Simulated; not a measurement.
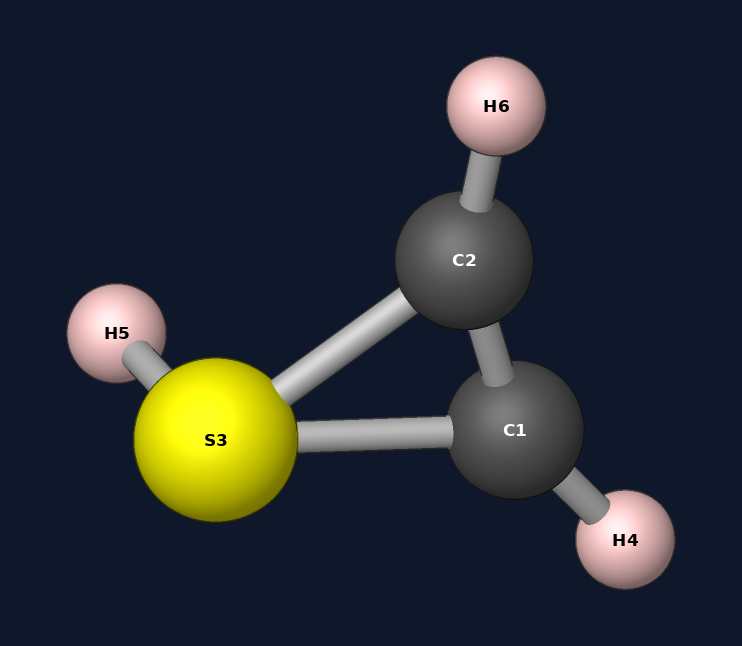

The questions are on Mulliken charges. The species has charge +1 and is a spin singlet. The geometry was computed by an optimisation with PBE-D4/def2-SVP. No frequency run is at hand to confirm it as a minimum. Method: RKS PBE-D4/def2-SVP.

Give the Mulliken charges atom by atom.

```
atom  value (e)
  C1       0.07
  C2       0.07
  S3       0.34
  H4       0.17
  H5       0.18
  H6       0.17
```

Mulliken values depend strongly on the basis set and can even reverse the polarity of a bond.

The run behind this (6 atoms in its input) took 10 s of wall time on 2 threads of Arm Neoverse V1. The host was shared, and the program was a development build.
